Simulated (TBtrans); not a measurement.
# Eigenchannels: five In atoms in a B chain

The transmission of five In atoms in a B chain is taken apart here into eigenchannels, independent ways through the junction (LDA in SIESTA and TBtrans, DZP basis). They are numbered by size at each energy, so that one number can stand for different waves at different energies. The atoms stand where they were built, without relaxation. Spin–orbit coupling is left out. Both spins are treated alike.

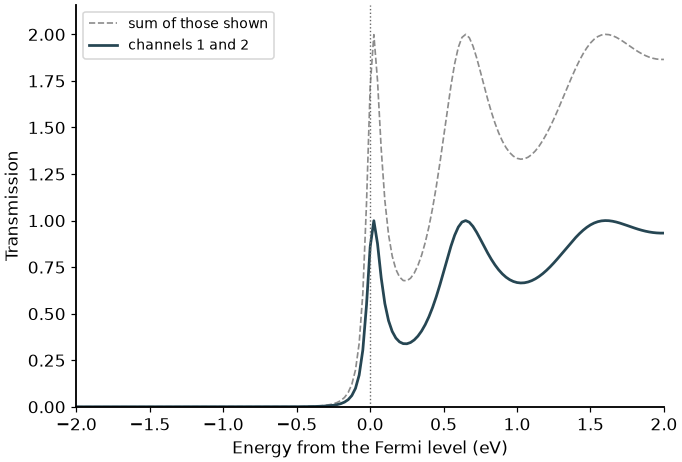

At the Fermi level channel 1, channel 2 and channel 3 pass 0.86, 0.86 and 0.00 of an electron wave for each spin. In this window channel 2 passes more than a tenth only from −0.07 eV on. The leads are straight, evenly spaced chains, which a free chain of such atoms needn't be.

Values given without a source come from calculations.

Cost of the run (TBtrans, transmission, LDA, In5B14, 19 atoms, k-mesh 1×1×2, basis DZP, transverse mesh 1×1): 2.8 s of wall time on 4 MPI ranks of Arm Neoverse N1, shared host. The earlier runs whose files it reads are not counted.
